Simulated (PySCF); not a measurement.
# Excited-state calculation, with input and output: C$_{3}$H$_{7}$NOSi$_{2}$

- system: C$_{3}$H$_{7}$NOSi$_{2}$
- method: TDDFT PBE0/def2-SVPD, vertical, gas phase, core orbitals frozen in the response (PySCF 2.14.0)

The geometry comes from this level: GFN2-xTB.

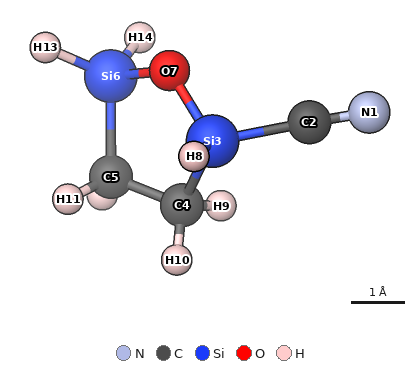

The structure as given in the input (ball-and-stick view, seen at a tilt; atoms are numbered from 1 in the order of the input). Bond lengths as drawn: C–C 1.54 Å, C–H 1.09 Å, C–N 1.14 Å, C–Si 1.87 to 1.91 Å, H–Si 1.46 Å and O–Si 1.63 to 1.65 Å.

### The input
```
{"job": {"kind": "uv", "xc": "PBE0", "basis": "def2-SVPD", "nstates": 6, "ntriplets": 2}, "charge": 0, "multiplicity": 1}
N      3.281069     1.994241    -0.501460
C      2.471070     1.311628    -0.067302
Si     1.189953     0.151870     0.638515
C      0.365006    -0.888665    -0.730699
C     -1.143151    -0.918381    -0.425280
Si    -1.592519     0.694563     0.498128
O     -0.098630     1.041680     1.098650
H      1.723897    -0.533733     1.808881
H      0.526988    -0.405296    -1.697459
H      0.762979    -1.899191    -0.822211
H     -1.355937    -1.769192     0.226190
H     -1.716806    -1.081989    -1.337377
H     -2.446218     0.500004     1.661652
H     -1.968378     1.801989    -0.372394
```

The first line tells a small driver script what to run in PySCF; the rest is the geometry in Å.

Run on 1 CPU thread, shared host.

Launched with:
```bash
OMP_NUM_THREADS=1 python <driver script> task.json out
```

### The program's output
```
coarse grid: 13000 points
cycle   1  E = -826.4376245900  dE =  8.092e-01  |g| = 8.066e-01  |ddm| = 5.073e+00
cycle   2  E = -826.1497004864  dE =  2.879e-01  |g| = 1.430e+00  |ddm| = 2.708e+00
cycle   3  E = -826.5667212516  dE = -4.170e-01  |g| = 1.786e-01  |ddm| = 1.661e+00
cycle   4  E = -826.5718838973  dE = -5.163e-03  |g| = 1.002e-01  |ddm| = 2.468e-01
cycle   5  E = -826.5738705244  dE = -1.987e-03  |g| = 3.410e-02  |ddm| = 1.336e-01
cycle   6  E = -826.5741411564  dE = -2.706e-04  |g| = 5.716e-03  |ddm| = 4.054e-02
cycle   7  E = -826.5741496448  dE = -8.488e-06  |g| = 1.065e-03  |ddm| = 1.071e-02
final grid: 117280 points
cycle   8  E = -826.6840840024  dE = -1.449e-05  |g| = 9.276e-03  |ddm| = 7.131e-02
cycle   9  E = -826.6840555862  dE =  2.842e-05  |g| = 1.479e-02  |ddm| = 2.865e-02
cycle  10  E = -826.6841027443  dE = -4.716e-05  |g| = 1.642e-03  |ddm| = 1.785e-02
cycle  11  E = -826.6841033198  dE = -5.754e-07  |g| = 4.624e-04  |ddm| = 1.784e-03
cycle  12  E = -826.6841033627  dE = -4.294e-08  |g| = 1.573e-04  |ddm| = 6.484e-04
cycle  13  E = -826.6841033679  dE = -5.153e-09  |g| = 3.646e-05  |ddm| = 2.040e-04
cycle  14  E = -826.6841033682  dE = -3.558e-10  |g| = 7.131e-06  |ddm| = 6.574e-05
```

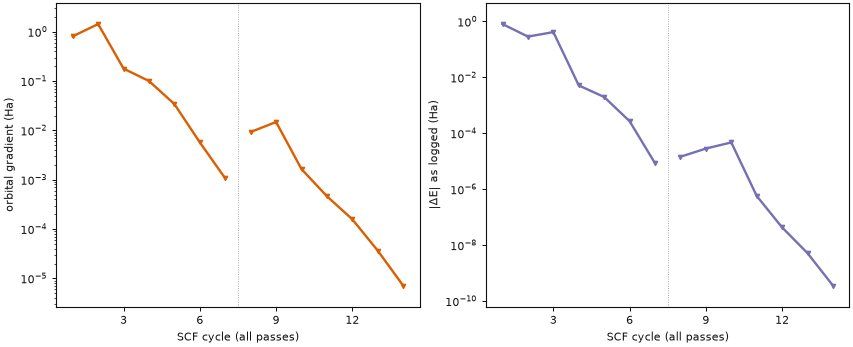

Convergence of the self-consistent field: orbital gradient and size of the energy change against the SCF cycle. The dotted line marks the change from a coarse to the final integration grid. The first 7 cycles use a coarse grid, the final grid takes over at cycle 8, and the field converges after 14 cycles in all.

```
converged SCF energy = -826.6841033682

Static polarisability (au): isotropic 85.759, principal 75.081 80.128 102.069

Singlet excitations
state   eV       nm        f      main configurations
  1   6.5106    190.4   0.01162   H->L 0.87
  2   7.0187    176.6   0.00119   H-1->L 0.51, H-2->L 0.32, H-4->L 0.08
  3   7.0731    175.3   0.00068   H-1->L 0.39, H-2->L 0.35, H->L 0.09
  4   7.1678    173.0   0.02851   H->L+1 0.78, H-3->L 0.11
  5   7.3146    169.5   0.01104   H-5->L 0.28, H-2->L 0.18, H-3->L 0.13
  6   7.4871    165.6   0.00959   H->L+2 0.38, H-2->L+1 0.13, H-5->L 0.13

Triplet excitations (Tamm-Dancoff, eV): 5.8385 6.1561
```

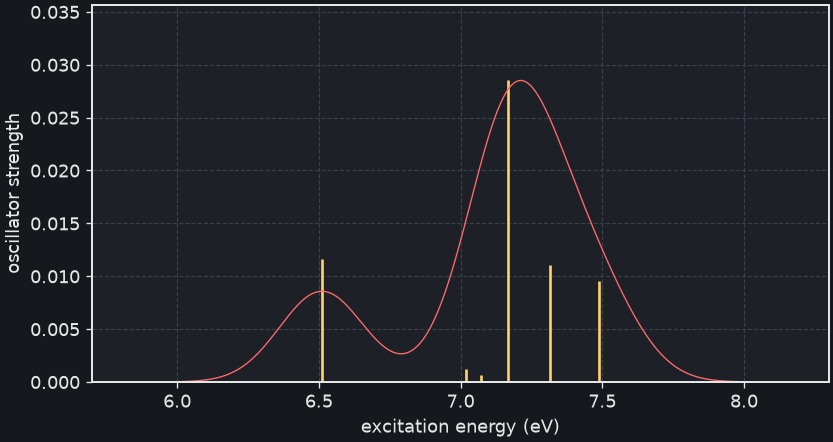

Computed excitations as sticks (degenerate states added up, dark ones marked on the axis), with a Gaussian envelope of 0.35 eV full width at half maximum, scaled to the tallest. Of the 6 states the lowest lies at 6.51 eV (f = 0.012); the strongest line is at 7.17 eV, or 173 nm (f = 0.029).

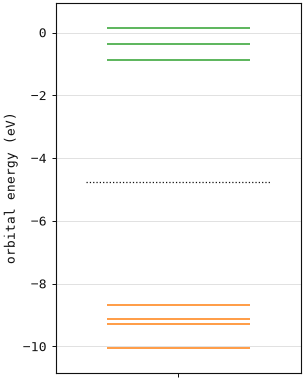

Orbital energies near the frontier; the dotted line parts filled from empty levels, and levels within 0.02 eV of each other stand side by side. Highest filled −8.67 eV, lowest empty −0.87 eV, 7.80 eV apart.

### Key numbers

| quantity | value |
| --- | --- |
| outcome | converged |
| total energy | −826.684103 hartree |
| HOMO | −8.67 eV |
| LUMO | −0.87 eV |
| dipole moment | 4.68 D |
| mean polarisability | 85.76 a.u. |
| lowest singlet excitation | 6.51 eV |
| wall time | 34 s |
| peak memory | 0.81 GiB |

Hardware used: one thread of Arm Neoverse V2. The machine was shared with other jobs.
